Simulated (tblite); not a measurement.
## Run report: C3H5F2, frequency calculation

The run: frequency calculation of C3H5F2, multiplicity 2, SMILES CC[C](F)F. Method and program: GFN2-xTB harmonic vibrations, gas phase (tblite 0.8.0).

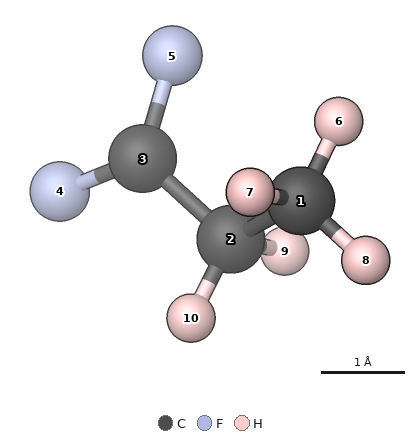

*The structure as given in the input (ball-and-stick view, seen at a tilt; atoms are numbered from 1 in the order of the input).*

The input
```
{"job": {"kind": "ir", "xc": "GFN2-xTB", "basis": "xTB"}, "charge": 0, "multiplicity": 2}
C     -1.296683     0.169982     0.176423
C     -0.013506    -0.645971     0.032150
C      1.188998     0.181968     0.293989
F      2.383177    -0.300352    -0.086898
F      1.315103     0.757449     1.499903
H     -1.369146     0.588148     1.177171
H     -1.311458     0.986020    -0.540905
H     -2.161640    -0.463194     0.000755
H     -0.045724    -1.492602     0.735905
H      0.078825    -1.052030    -0.976773
```

The first line tells a small driver script what to run in tblite; the rest is the geometry in Å.

Machine: 1 CPU thread, shared host.

Command:
```bash
OMP_NUM_THREADS=1 python <driver script> task.json out
```

Output
```
mode    cm-1     km/mol
  1      55.7      0.65
  2     193.5      0.26
  3     215.8      1.37
  4     368.3      2.53
  5     404.4     15.87
  6     486.1      2.44
  7     803.6      7.79
  8     844.8      1.99
  9    1018.3     49.38
 10    1079.2     28.40
 11    1088.0      5.86
 12    1162.2    182.09
 13    1218.3      9.55
 14    1245.1    131.81
 15    1320.8     63.88
 16    1411.6      2.74
 17    1431.7      4.14
 18    1491.5      5.21
 19    1495.0      8.83
 20    2843.3     15.30
 21    2996.0     10.29
 22    3050.9     22.84
 23    3053.0     20.34
 24    3056.0     18.89
ZPE 193.395  H(298)-E 211.518  G(298)-E 114.978 kJ/mol  S 323.80 J/(mol K)
```

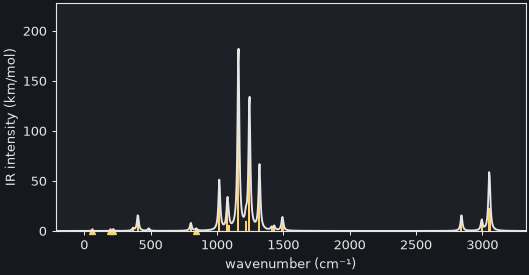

*Harmonic infrared spectrum, unscaled: sticks (degenerate modes added up, dark ones marked on the axis) with a Lorentzian envelope of 16 cm⁻¹ full width, scaled to the tallest stick.*

24 modes from 56 to 3056 cm⁻¹, none imaginary. The strongest line is at 1162 cm⁻¹ (182 km/mol).

Results in brief

| quantity | value |
| --- | --- |
| outcome | converged |
| total energy | −499.6892 eV |
| zero-point energy | 46.2220 kcal/mol |
| peak memory | 0.4 GiB |

Time and hardware: the GFN2-xTB harmonic vibrations run behind this (10 atoms in its input) took 0.19 s of wall time on one thread of Arm Neoverse V1. The machine was shared with other jobs, which can slow a run.
